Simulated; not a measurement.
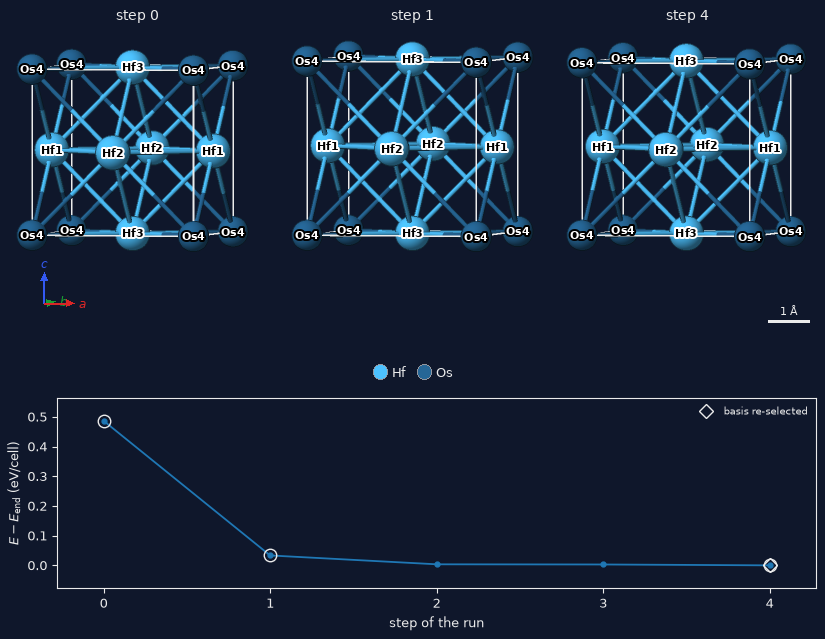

Frames of a relaxation of a crystal of Hf₃Os (built on the Cu3Au (L1_2)_221 type) (coarse preliminary run), marked on the history of the run. Style: ball-and-stick. Shown: the cell of the calculation, from a free direction.

Case: Cu3Au (L1_2) type (Pm-3m, No. 221).

Method: DFT PBE, scalar-relativistic, plane waves, PAW. (plane-wave cutoff 420 eV; k-point mesh 4 × 4 × 4; occupations gaussian; smearing width 0.1 eV; no spin polarisation; cell and atoms relaxed; force threshold 0.04 eV/Å; at most 70 steps)

Question: What happens along the run?

Answer: No atom moves by more than 0.005 Å relative to the cell. Cell: a = b = c 4.129 → 4.288 Å (+3.9 %). Volume +12.1 %. Near-neighbour distances that change, for instance: Hf1–Os4 2.919 → 3.032 Å, Hf1–Hf2 2.919 → 3.032 Å. The space group stays Pm-3m (No. 221). Over 3 accepted moves (4 points after the start) the energy falls by 0.486 eV per cell of the calculation. All forces vanish by symmetry, so only the cell relaxes. Pressure: 20.17 GPa at the start and 0.02 GPa at the end. The SCF was repeated once at an unchanged geometry on a basis and grid sized afresh for the cell, which shifted the energy by 2.9 meV per cell of the calculation at most. From step 0 to 1: volume +15.3 %, energy −0.453 eV per cell of the calculation. From step 1 to 4: volume −2.9 %, energy −33.3 meV per cell of the calculation.

Limits of the set-up: the k-point mesh is coarse for a cell with partly filled bands.

Timing: the PBE cell relaxation behind this (4 atoms in its input) needed 28 s of wall time on one thread of Intel Xeon at 2.7 GHz, with a peak memory of 0.4 GiB. The command was `dft run input.yaml --threads 1 --pin off --max-ram 2560MiB --backend cpu --events-out ev --progress --plain --runs-dir out`. The host was shared with other jobs. The program was a development build.
